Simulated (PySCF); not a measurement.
## Atomic calculation, with input and output: Cd⁺

- system: Cd⁺, configuration 1s2 2s2 2p6 3s2 3p6 3d10 4s2 4p6 4d9 5s1 6s1, multiplicity 4.
- method: unrestricted CAM-B3LYP, def2-TZVPPD with ECP28, scalar-relativistic core potential (PySCF)

Input file:
```python
from pyscf import gto, scf, dft, mp, cc
mol = gto.M(atom="Cd 0 0 0", charge=1, spin=3, symmetry="D2h",
            basis="def2-TZVPPD",
            ecp="def2-TZVPPD")
mf = dft.UKS(mol, xc="CAMB3LYP")
mf.irrep_nelec = {'Ag': (5, 2), 'B1g': (1, 1), 'B2g': (1, 1), 'B3g': (1, 1), 'B1u': (1, 1), 'B2u': (1, 1), 'B3u': (1, 1)}
mf.kernel()
```

The script is an equivalent of what the driver set up; the driver started from orbitals of its own, so the log can be shorter than this script's would be, and it computed the properties (radii, ⟨L²⟩, response) afterwards. It held the occupations shell by shell, which the script's counts by irreducible representation don't always enforce.

Hardware: 1 CPU thread, shared host.

Log (extracts):
```
damping factor = 0
level_shift factor = 0
DIIS = <class 'pyscf.scf.diis.CDIIS'>
diis_start_cycle = 1
diis_space = 10
diis_damp = 0
SCF conv_tol = 1e-09
SCF conv_tol_grad = None
number electrons alpha = 11  beta = 8
XC functionals = CAMB3LYP
    T. Yanai, D. P. Tew, and N. C. Handy.,  Chem. Phys. Lett. 393, 51 (2004)
cycle= 1 E= -166.677979114104  delta_E= -0.00795  |g|= 0.0424  |ddm|= 0.477
cycle= 2 E= -166.678191051644  delta_E= -0.000212  |g|= 0.0246  |ddm|= 0.115
cycle= 3 E= -166.678318588671  delta_E= -0.000128  |g|= 0.00306  |ddm|= 0.0234
cycle= 4 E= -166.678320578959  delta_E= -1.99e-06  |g|= 0.000191  |ddm|= 0.0055
cycle= 5 E= -166.678320607171  delta_E= -2.82e-08  |g|= 2.83e-05  |ddm|= 0.00114
cycle= 6 E= -166.678320609775  delta_E= -2.6e-09  |g|= 3.29e-06  |ddm|= 0.000434
cycle= 7 E= -166.678320609813  delta_E= -3.83e-11  |g|= 3.12e-07  |ddm|= 5.49e-05
converged SCF energy = -166.678320609813  <S^2> = 3.7504728  2S+1 = 4.0002364
```

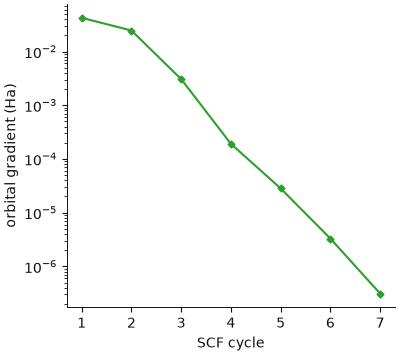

**Figure 1.** Convergence: orbital gradient against the SCF cycle. The residual falls at every step. It goes from 0.042 to 3.1×10⁻⁷ in 7 steps.

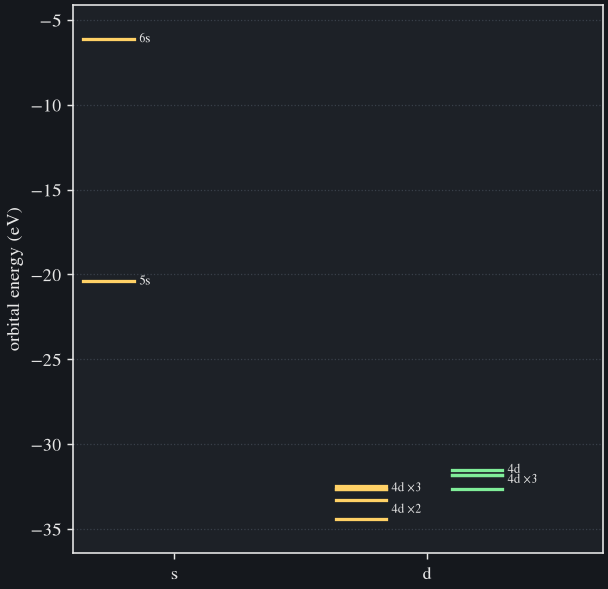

**Figure 2.** Orbital energies of the mean field, from the top down to −34.4 eV, by angular momentum, α spin at the left of each column and β at the right; ×n counts the orbitals under one label. Empty levels that the record names by l alone aren't drawn. The highest filled orbital is 6s α at −6.13 eV, the lowest empty one d β at −24.1 eV.

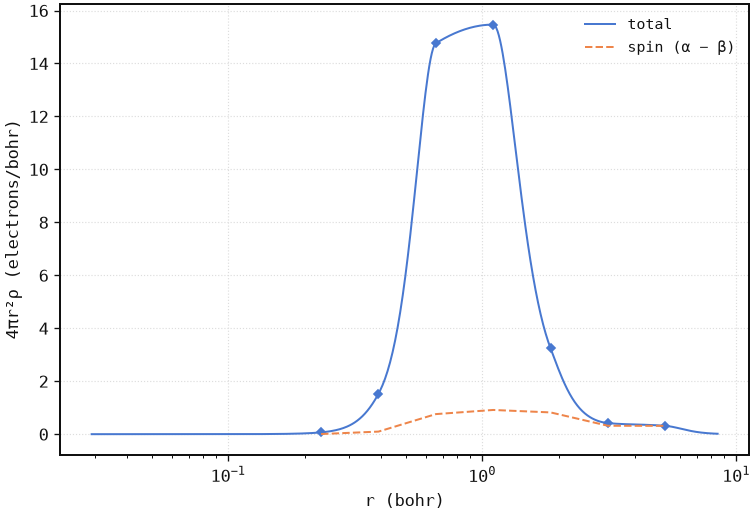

**Figure 3.** Spherically averaged radial density 4πr²ρ of the mean field (valence electrons alone, under a core potential) and its spin part; markers are the stored points, which are sparse, and the line is a monotone interpolation between them. The largest stored value is 15.5 electrons/bohr at r = 1.1 bohr. Root-mean-square radii of the shells: 4s 0.937, 4p 1.03, 4d 1.33, 5s 2.60, 6s 5.27 bohr.

Results in brief:

```tsv
quantity	value
outcome	converged
total energy (valence electrons, under a core potential)	−166.678321 hartree
⟨S²⟩	3.750
⟨L²⟩	6.01
SCF iterations	7
CPU time	7.8 s (integrals apart)
```

Notes:

The driver held the occupations shell by shell, and empty p levels lie below the filled 6s. This is not the ground configuration of the species. To bear in mind: unstable response matrix: no polarizability.
